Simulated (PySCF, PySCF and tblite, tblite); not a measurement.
# C10H14O3S: conformers and averaged spectra

Which conformers does C10H14O3S (`Cc1ccc(S(=O)(=O)OC(C)C)cc1`) populate, and what do their averaged NMR parameters look like?

Computed with tblite 0.8.0 (tight binding) and PySCF 2.14.0 (DFT, with response routines of our own); each step states its level. Atoms count from 0 throughout.

## (1) The molecule as given

28 atoms, charge 0, multiplicity 1; geometry from: MMFF94s geometry.

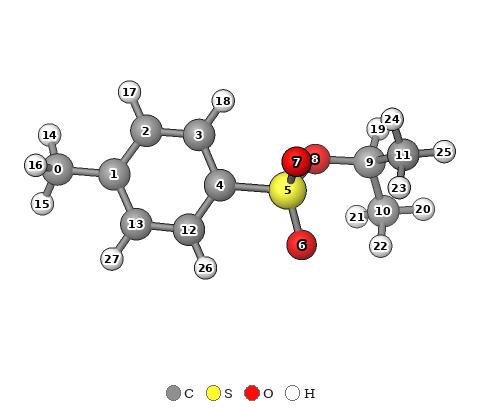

The starting geometry (carbon grey, sulfur yellow, oxygen red, hydrogen white), atoms numbered.

## (2) GFN2-xTB relaxation, conformer 1

What the job is given:

```
{"job": {"xc": "GFN2-xTB", "basis": "xTB", "kind": "relax"}, "charge": 0, "multiplicity": 1}
C     -4.893000    -0.693900    -0.317600
C     -3.456800    -0.392100    -0.071900
C     -2.756500     0.520700    -0.862900
C     -1.427600     0.832100    -0.620600
C     -0.777500     0.206300     0.467400
S      0.927900     0.592100     0.760000
O      1.431300    -0.363800     1.724200
O      0.998700     2.022400     1.023600
O      1.642100     0.293100    -0.675400
C      3.047000     0.224000    -0.820300
C      3.579700    -1.140000    -0.400100
C      3.801000     1.369900    -0.160900
C     -1.454400    -0.698900     1.289400
C     -2.784100    -0.996400     1.015500
H     -5.139500    -0.595500    -1.380900
H     -5.154700    -1.711300     0.000600
H     -5.528100     0.013100     0.245600
H     -3.274800     1.008400    -1.695000
H     -0.903900     1.543800    -1.235400
H      3.229300     0.312100    -1.898100
H      4.619500    -1.260100    -0.710900
H      2.980300    -1.938500    -0.836000
H      3.555300    -1.258700     0.699800
H      3.732700     1.316600     0.928400
H      3.389200     2.341600    -0.468700
H      4.855300     1.349400    -0.428900
H     -0.945300    -1.172600     2.118900
H     -3.314000    -1.696300     1.667100
```

The run is started by

```bash
$ OMP_NUM_THREADS=1 python ens_run.py task.json out
```

The driver reads the study from task.json and runs its stages one after another.

Output:

```text
step      E/eV     max force
  0   -1197.28249    1.361
  1   -1197.37801    0.622
  2   -1197.40489    0.415
  3   -1197.43193    0.302
  4   -1197.44052    0.290
  5   -1197.44769    0.222
  6   -1197.45302    0.194
  7   -1197.45920    0.251
  8   -1197.46453    0.178
  9   -1197.46886    0.174
 10   -1197.47346    0.154
 11   -1197.47745    0.137
 12   -1197.48042    0.143
 13   -1197.48286    0.132
 14   -1197.48550    0.118
 15   -1197.48831    0.111
 16   -1197.49066    0.101
 17   -1197.49237    0.099
 18   -1197.49382    0.083
 19   -1197.49516    0.068
 20   -1197.49628    0.060
 21   -1197.49720    0.077
 22   -1197.49814    0.087
 23   -1197.49927    0.089
 24   -1197.50050    0.076
 25   -1197.50166    0.060
 26   -1197.50266    0.067
 27   -1197.50356    0.076
 28   -1197.50431    0.063
 29   -1197.50487    0.046
 30   -1197.50531    0.046
 31   -1197.50578    0.054
 32   -1197.50630    0.052
 33   -1197.50678    0.054
 34   -1197.50712    0.048
 35   -1197.50733    0.034
 36   -1197.50733    0.034
 37   -1197.50743    0.029
 38   -1197.50770    0.026
 39   -1197.50780    0.025
 40   -1197.50801    0.033
 41   -1197.50821    0.038
 42   -1197.50847    0.037
 43   -1197.50872    0.034
 44   -1197.50896    0.036
 45   -1197.50921    0.033
 46   -1197.50948    0.035
 47   -1197.50976    0.043
 48   -1197.51004    0.043
 49   -1197.51031    0.039
 50   -1197.51060    0.039
 51   -1197.51087    0.034
 52   -1197.51108    0.027
 53   -1197.51125    0.032
 54   -1197.51144    0.034
 55   -1197.51168    0.041
 56   -1197.51197    0.044
 57   -1197.51229    0.046
 58   -1197.51262    0.040
 59   -1197.51297    0.040
 60   -1197.51334    0.042
 61   -1197.51372    0.051
 62   -1197.51412    0.051
 63   -1197.51459    0.058
 64   -1197.51511    0.055
 65   -1197.51563    0.038
 66   -1197.51609    0.044
 67   -1197.51657    0.049
 68   -1197.51713    0.059
 69   -1197.51778    0.053
 70   -1197.51849    0.064
 71   -1197.51929    0.069
 72   -1197.52027    0.066
 73   -1197.52137    0.076
 74   -1197.52228    0.060
 75   -1197.52282    0.040
 76   -1197.52319    0.041
 77   -1197.52362    0.058
 78   -1197.52416    0.057
 79   -1197.52463    0.045
 80   -1197.52495    0.048
 81   -1197.52526    0.034
 82   -1197.52568    0.036
 83   -1197.52598    0.039
 84   -1197.52633    0.040
 85   -1197.52656    0.034
 86   -1197.52678    0.030
 87   -1197.52705    0.035
 88   -1197.52738    0.041
 89   -1197.52775    0.042
 90   -1197.52818    0.042
 91   -1197.52868    0.047
 92   -1197.52925    0.049
 93   -1197.52986    0.051
 94   -1197.53050    0.053
 95   -1197.53128    0.059
 96   -1197.53232    0.066
 97   -1197.53357    0.074
 98   -1197.53458    0.068
 99   -1197.53410    0.121
100   -1197.53560    0.044
101   -1197.53589    0.039
102   -1197.53647    0.034
103   -1197.53674    0.036
104   -1197.53710    0.039
105   -1197.53734    0.031
106   -1197.53757    0.030
107   -1197.53774    0.035
108   -1197.53788    0.028
109   -1197.53801    0.022
110   -1197.53814    0.021
111   -1197.53828    0.025
112   -1197.53841    0.032
113   -1197.53856    0.033
114   -1197.53876    0.029
115   -1197.53904    0.031
116   -1197.53933    0.032
117   -1197.53955    0.027
118   -1197.53974    0.031
119   -1197.53994    0.028
120   -1197.54020    0.024
121   -1197.54037    0.026
122   -1197.54051    0.028
123   -1197.54063    0.020
124   -1197.54074    0.018
125   -1197.54085    0.019
126   -1197.54094    0.017
127   -1197.54101    0.014
128   -1197.54108    0.018
129   -1197.54115    0.017
130   -1197.54124    0.020
131   -1197.54132    0.021
132   -1197.54138    0.017
133   -1197.54144    0.012
134   -1197.54150    0.015
135   -1197.54157    0.015
136   -1197.54162    0.020
137   -1197.54169    0.020
138   -1197.54178    0.019
139   -1197.54187    0.019
140   -1197.54195    0.021
141   -1197.54201    0.018
142   -1197.54207    0.015
143   -1197.54214    0.015
144   -1197.54221    0.016
145   -1197.54228    0.016
146   -1197.54232    0.016
147   -1197.54237    0.015
148   -1197.54241    0.012
149   -1197.54245    0.012
150   -1197.54248    0.009
151   -1197.54250    0.008
152   -1197.54253    0.007
153   -1197.54255    0.011
154   -1197.54257    0.011
155   -1197.54259    0.008
156   -1197.54260    0.006
157   -1197.54261    0.006
158   -1197.54263    0.007
159   -1197.54264    0.008
160   -1197.54265    0.007
161   -1197.54267    0.006
162   -1197.54268    0.007
163   -1197.54270    0.008
164   -1197.54272    0.009
165   -1197.54274    0.010
166   -1197.54277    0.011
167   -1197.54281    0.012
168   -1197.54286    0.013
169   -1197.54290    0.014
170   -1197.54295    0.014
171   -1197.54300    0.016
172   -1197.54308    0.024
173   -1197.54315    0.020
174   -1197.54322    0.018
175   -1197.54328    0.014
176   -1197.54335    0.016
177   -1197.54341    0.017
178   -1197.54348    0.015
179   -1197.54354    0.015
180   -1197.54362    0.019
181   -1197.54371    0.020
182   -1197.54380    0.019
183   -1197.54391    0.022
184   -1197.54405    0.029
185   -1197.54421    0.026
186   -1197.54435    0.023
187   -1197.54444    0.020
188   -1197.54451    0.018
189   -1197.54456    0.019
190   -1197.54462    0.022
191   -1197.54468    0.015
192   -1197.54472    0.013
193   -1197.54475    0.010
194   -1197.54478    0.009
195   -1197.54481    0.009
196   -1197.54483    0.011
197   -1197.54485    0.010
198   -1197.54488    0.011
199   -1197.54490    0.009
200   -1197.54491    0.008
201   -1197.54493    0.006
202   -1197.54494    0.005
203   -1197.54494    0.004
204   -1197.54495    0.005
205   -1197.54495    0.005
206   -1197.54495    0.004
```

Run time: 2.3 s. Hardware: 1 thread of Arm Neoverse V2, shared host.

The energy fell by 0.262 eV, and the atoms moved 0.54 Å (root mean square).

## (3) GFN2-xTB relaxation, conformer 2

What the job is given:

```
{"job": {"xc": "GFN2-xTB", "basis": "xTB", "kind": "relax"}, "charge": 0, "multiplicity": 1}
C     -4.879200     0.350300     0.096400
C     -3.435900     0.356600    -0.274300
C     -2.872700    -0.722800    -0.979600
C     -1.536000    -0.701300    -1.358900
C     -0.736800     0.380000    -0.992300
S      0.968600     0.407500    -1.486800
O      1.398100     1.797300    -1.535000
O      1.122800    -0.447200    -2.638500
O      1.728200    -0.311300    -0.228100
C      3.136300    -0.420700    -0.269300
C      3.499800    -1.881600    -0.045300
C      3.721500     0.467500     0.815200
C     -1.279100     1.468900    -0.295000
C     -2.617300     1.449200     0.056100
H     -5.063000     0.921700     1.024600
H     -5.475200     0.810900    -0.694800
H     -5.248400    -0.663800     0.266800
H     -3.504600    -1.573100    -1.263000
H     -1.123700    -1.543400    -1.902800
H      3.537300    -0.104200    -1.242800
H      3.104100    -2.231500     0.917800
H      4.585900    -2.024700    -0.051700
H      3.064300    -2.501200    -0.809600
H      4.810700     0.397400     0.836500
H      3.335900     0.200500     1.803000
H      3.434100     1.514200     0.650600
H     -0.656800     2.330900    -0.047600
H     -3.039600     2.301300     0.598500
```

Output:

```text
step      E/eV     max force
  0   -1197.33234    1.266
  1   -1197.40496    0.703
  2   -1197.43133    0.401
  3   -1197.45015    0.326
  4   -1197.45909    0.267
  5   -1197.46548    0.192
  6   -1197.47056    0.204
  7   -1197.47509    0.219
  8   -1197.47875    0.147
  9   -1197.48225    0.160
 10   -1197.48612    0.127
 11   -1197.48969    0.163
 12   -1197.49248    0.159
 13   -1197.49484    0.127
 14   -1197.49732    0.125
 15   -1197.49981    0.112
 16   -1197.50165    0.100
 17   -1197.50268    0.067
 18   -1197.50331    0.049
 19   -1197.50386    0.048
 20   -1197.50435    0.056
 21   -1197.50476    0.051
 22   -1197.50514    0.043
 23   -1197.50554    0.050
 24   -1197.50598    0.048
 25   -1197.50643    0.062
 26   -1197.50679    0.054
 27   -1197.50706    0.034
 28   -1197.50706    0.035
 29   -1197.50718    0.022
 30   -1197.50741    0.030
 31   -1197.50748    0.027
 32   -1197.50761    0.026
 33   -1197.50773    0.025
 34   -1197.50784    0.028
 35   -1197.50793    0.021
 36   -1197.50802    0.018
 37   -1197.50811    0.028
 38   -1197.50822    0.038
 39   -1197.50836    0.033
 40   -1197.50851    0.031
 41   -1197.50867    0.026
 42   -1197.50885    0.035
 43   -1197.50903    0.041
 44   -1197.50921    0.029
 45   -1197.50939    0.031
 46   -1197.50956    0.026
 47   -1197.50973    0.035
 48   -1197.50988    0.028
 49   -1197.51001    0.022
 50   -1197.51013    0.024
 51   -1197.51024    0.025
 52   -1197.51035    0.023
 53   -1197.51047    0.028
 54   -1197.51062    0.029
 55   -1197.51081    0.033
 56   -1197.51104    0.036
 57   -1197.51125    0.027
 58   -1197.51141    0.026
 59   -1197.51153    0.024
 60   -1197.51165    0.026
 61   -1197.51179    0.023
 62   -1197.51196    0.030
 63   -1197.51214    0.029
 64   -1197.51233    0.033
 65   -1197.51256    0.035
 66   -1197.51279    0.028
 67   -1197.51302    0.032
 68   -1197.51325    0.035
 69   -1197.51352    0.045
 70   -1197.51388    0.053
 71   -1197.51432    0.066
 72   -1197.51476    0.066
 73   -1197.51517    0.049
 74   -1197.51554    0.038
 75   -1197.51589    0.033
 76   -1197.51618    0.031
 77   -1197.51639    0.029
 78   -1197.51657    0.047
 79   -1197.51679    0.034
 80   -1197.51712    0.033
 81   -1197.51734    0.027
 82   -1197.51749    0.022
 83   -1197.51763    0.021
 84   -1197.51779    0.026
 85   -1197.51792    0.023
 86   -1197.51800    0.021
 87   -1197.51806    0.023
 88   -1197.51814    0.025
 89   -1197.51823    0.024
 90   -1197.51833    0.021
 91   -1197.51844    0.019
 92   -1197.51854    0.019
 93   -1197.51866    0.021
 94   -1197.51877    0.021
 95   -1197.51886    0.018
 96   -1197.51894    0.019
 97   -1197.51902    0.017
 98   -1197.51909    0.019
 99   -1197.51916    0.015
100   -1197.51923    0.019
101   -1197.51931    0.021
102   -1197.51946    0.033
103   -1197.51964    0.036
104   -1197.51981    0.030
105   -1197.51991    0.016
106   -1197.51995    0.016
107   -1197.51999    0.017
108   -1197.52002    0.014
109   -1197.52006    0.010
110   -1197.52008    0.011
111   -1197.52012    0.015
112   -1197.52016    0.017
113   -1197.52022    0.018
114   -1197.52027    0.019
115   -1197.52032    0.019
116   -1197.52037    0.021
117   -1197.52042    0.020
118   -1197.52048    0.015
119   -1197.52052    0.013
120   -1197.52056    0.016
121   -1197.52060    0.017
122   -1197.52063    0.015
123   -1197.52065    0.011
124   -1197.52068    0.014
125   -1197.52072    0.017
126   -1197.52078    0.015
127   -1197.52084    0.018
128   -1197.52092    0.020
129   -1197.52103    0.022
130   -1197.52117    0.028
131   -1197.52136    0.036
132   -1197.52157    0.042
133   -1197.52181    0.040
134   -1197.52208    0.038
135   -1197.52241    0.034
136   -1197.52278    0.035
137   -1197.52315    0.041
138   -1197.52351    0.045
139   -1197.52387    0.045
140   -1197.52426    0.043
141   -1197.52460    0.063
142   -1197.52506    0.061
143   -1197.52550    0.064
144   -1197.52600    0.056
145   -1197.52627    0.037
146   -1197.52658    0.033
147   -1197.52681    0.033
148   -1197.52704    0.033
149   -1197.52729    0.029
150   -1197.52753    0.031
151   -1197.52775    0.034
152   -1197.52803    0.043
153   -1197.52844    0.046
154   -1197.52879    0.061
155   -1197.52902    0.045
156   -1197.52936    0.042
157   -1197.52961    0.040
158   -1197.52986    0.034
159   -1197.53011    0.037
160   -1197.53035    0.027
161   -1197.53056    0.025
162   -1197.53044    0.079
163   -1197.53082    0.021
164   -1197.53091    0.018
165   -1197.53101    0.028
166   -1197.53110    0.017
167   -1197.53115    0.014
168   -1197.53132    0.020
169   -1197.53140    0.020
170   -1197.53153    0.025
171   -1197.53163    0.040
172   -1197.53182    0.038
173   -1197.53198    0.033
174   -1197.53223    0.030
175   -1197.53233    0.037
176   -1197.53245    0.019
177   -1197.53258    0.029
178   -1197.53266    0.024
179   -1197.53280    0.027
180   -1197.53297    0.027
181   -1197.53311    0.028
182   -1197.53321    0.032
183   -1197.53334    0.030
184   -1197.53347    0.021
185   -1197.53360    0.023
186   -1197.53368    0.023
187   -1197.53380    0.018
188   -1197.53390    0.014
189   -1197.53395    0.014
190   -1197.53397    0.017
191   -1197.53402    0.011
192   -1197.53405    0.010
193   -1197.53408    0.010
194   -1197.53410    0.010
195   -1197.53413    0.009
196   -1197.53415    0.008
197   -1197.53417    0.007
198   -1197.53418    0.006
199   -1197.53419    0.006
200   -1197.53420    0.007
201   -1197.53421    0.006
202   -1197.53422    0.005
203   -1197.53423    0.006
204   -1197.53424    0.007
205   -1197.53425    0.005
206   -1197.53426    0.005
207   -1197.53426    0.005
208   -1197.53427    0.006
209   -1197.53428    0.005
210   -1197.53429    0.005
211   -1197.53429    0.005
212   -1197.53430    0.004
213   -1197.53430    0.005
214   -1197.53431    0.005
215   -1197.53432    0.006
216   -1197.53433    0.006
217   -1197.53435    0.007
218   -1197.53436    0.007
219   -1197.53439    0.009
220   -1197.53442    0.010
221   -1197.53444    0.009
222   -1197.53446    0.007
223   -1197.53448    0.007
224   -1197.53450    0.007
225   -1197.53452    0.008
226   -1197.53453    0.008
227   -1197.53455    0.012
228   -1197.53458    0.014
229   -1197.53461    0.015
230   -1197.53465    0.014
231   -1197.53470    0.011
232   -1197.53476    0.018
233   -1197.53484    0.023
234   -1197.53495    0.022
235   -1197.53506    0.023
236   -1197.53514    0.022
237   -1197.53523    0.022
238   -1197.53531    0.019
239   -1197.53540    0.015
240   -1197.53545    0.014
241   -1197.53550    0.013
242   -1197.53555    0.014
243   -1197.53559    0.014
244   -1197.53563    0.017
245   -1197.53567    0.013
246   -1197.53571    0.010
247   -1197.53574    0.011
248   -1197.53577    0.010
249   -1197.53580    0.010
250   -1197.53582    0.012
251   -1197.53585    0.012
252   -1197.53587    0.010
253   -1197.53589    0.009
254   -1197.53590    0.008
255   -1197.53591    0.005
256   -1197.53591    0.006
257   -1197.53592    0.004
```

Run time: 2.7 s. Hardware: 1 thread of Arm Neoverse V2, shared host.

Gain 0.204 eV; displacement 0.78 Å root mean square.

## (4) GFN2-xTB relaxation, conformer 3

What the job is given:

```
{"job": {"xc": "GFN2-xTB", "basis": "xTB", "kind": "relax"}, "charge": 0, "multiplicity": 1}
C      4.157800    -0.432500    -1.558100
C      2.893300     0.036300    -0.877200
C      1.897200     0.674100    -1.590600
C      0.738400     1.145900    -0.958600
C      0.607000     0.959000     0.437000
S     -0.880400     1.527100     1.226900
O     -0.944800     2.960000     0.998900
O     -0.884000     0.987100     2.577700
O     -2.062600     0.816700     0.371600
C     -2.404600    -0.541200     0.627800
C     -2.652700    -1.212500    -0.722800
C     -3.652200    -0.591700     1.495800
C      1.606000     0.335100     1.180800
C      2.761400    -0.125200     0.516300
H      4.890100     0.381300    -1.555800
H      4.569500    -1.304200    -1.041500
H      3.941000    -0.716800    -2.588800
H      1.993000     0.822400    -2.666700
H     -0.039300     1.643000    -1.515900
H     -1.570700    -1.060400     1.129100
H     -3.451500    -0.696100    -1.268900
H     -2.924100    -2.260300    -0.595200
H     -1.745700    -1.148100    -1.333500
H     -3.476600    -0.101400     2.453900
H     -3.956000    -1.615700     1.691300
H     -4.489500    -0.057900     1.024400
H      1.516200     0.206200     2.246800
H      3.542800    -0.602800     1.103100
```

Output:

```text
step      E/eV     max force
  0   -1197.33604    1.543
  1   -1197.43508    0.858
  2   -1197.46908    0.550
  3   -1197.49669    0.276
  4   -1197.50158    0.172
  5   -1197.50713    0.153
  6   -1197.51043    0.152
  7   -1197.51314    0.108
  8   -1197.51453    0.088
  9   -1197.51567    0.093
 10   -1197.51695    0.072
 11   -1197.51808    0.066
 12   -1197.51897    0.066
 13   -1197.51976    0.074
 14   -1197.52071    0.079
 15   -1197.52187    0.076
 16   -1197.52306    0.067
 17   -1197.52409    0.064
 18   -1197.52495    0.070
 19   -1197.52570    0.064
 20   -1197.52634    0.056
 21   -1197.52686    0.054
 22   -1197.52728    0.048
 23   -1197.52766    0.037
 24   -1197.52766    0.037
 25   -1197.52785    0.031
 26   -1197.52818    0.028
 27   -1197.52832    0.028
 28   -1197.52862    0.033
 29   -1197.52882    0.032
 30   -1197.52902    0.026
 31   -1197.52919    0.030
 32   -1197.52936    0.027
 33   -1197.52951    0.028
 34   -1197.52963    0.029
 35   -1197.52974    0.024
 36   -1197.52984    0.028
 37   -1197.52995    0.027
 38   -1197.53006    0.027
 39   -1197.53020    0.029
 40   -1197.53034    0.023
 41   -1197.53049    0.029
 42   -1197.53064    0.029
 43   -1197.53079    0.031
 44   -1197.53097    0.029
 45   -1197.53114    0.028
 46   -1197.53131    0.028
 47   -1197.53146    0.030
 48   -1197.53159    0.029
 49   -1197.53171    0.020
 50   -1197.53180    0.016
 51   -1197.53188    0.022
 52   -1197.53195    0.026
 53   -1197.53206    0.027
 54   -1197.53219    0.025
 55   -1197.53234    0.022
 56   -1197.53247    0.023
 57   -1197.53258    0.023
 58   -1197.53269    0.019
 59   -1197.53278    0.016
 60   -1197.53286    0.018
 61   -1197.53294    0.022
 62   -1197.53305    0.021
 63   -1197.53320    0.027
 64   -1197.53339    0.030
 65   -1197.53363    0.028
 66   -1197.53395    0.042
 67   -1197.53439    0.053
 68   -1197.53489    0.044
 69   -1197.53528    0.036
 70   -1197.53553    0.040
 71   -1197.53574    0.044
 72   -1197.53602    0.044
 73   -1197.53634    0.040
 74   -1197.53665    0.033
 75   -1197.53690    0.033
 76   -1197.53716    0.047
 77   -1197.53748    0.054
 78   -1197.53785    0.046
 79   -1197.53821    0.039
 80   -1197.53857    0.052
 81   -1197.53895    0.056
 82   -1197.53948    0.055
 83   -1197.54006    0.043
 84   -1197.54041    0.029
 85   -1197.54058    0.028
 86   -1197.54076    0.027
 87   -1197.54088    0.022
 88   -1197.54097    0.019
 89   -1197.54104    0.020
 90   -1197.54113    0.021
 91   -1197.54123    0.024
 92   -1197.54133    0.022
 93   -1197.54142    0.022
 94   -1197.54154    0.026
 95   -1197.54169    0.024
 96   -1197.54187    0.028
 97   -1197.54204    0.032
 98   -1197.54220    0.030
 99   -1197.54235    0.024
100   -1197.54250    0.023
101   -1197.54263    0.027
102   -1197.54275    0.023
103   -1197.54287    0.023
104   -1197.54299    0.023
105   -1197.54309    0.026
106   -1197.54317    0.017
107   -1197.54324    0.017
108   -1197.54332    0.020
109   -1197.54338    0.015
110   -1197.54343    0.016
111   -1197.54346    0.019
112   -1197.54351    0.020
113   -1197.54357    0.021
114   -1197.54364    0.022
115   -1197.54370    0.020
116   -1197.54376    0.014
117   -1197.54382    0.012
118   -1197.54387    0.014
119   -1197.54392    0.015
120   -1197.54397    0.014
121   -1197.54401    0.011
122   -1197.54405    0.012
123   -1197.54407    0.010
124   -1197.54410    0.009
125   -1197.54411    0.007
126   -1197.54413    0.006
127   -1197.54413    0.005
128   -1197.54414    0.005
129   -1197.54414    0.004
130   -1197.54415    0.004
```

Wall time 1.4 s (1 thread of Arm Neoverse V2, shared host).

Relaxing gained 0.208 eV and moved the atoms by 0.28 Å on average (rms).

[end of part 1 of 3]
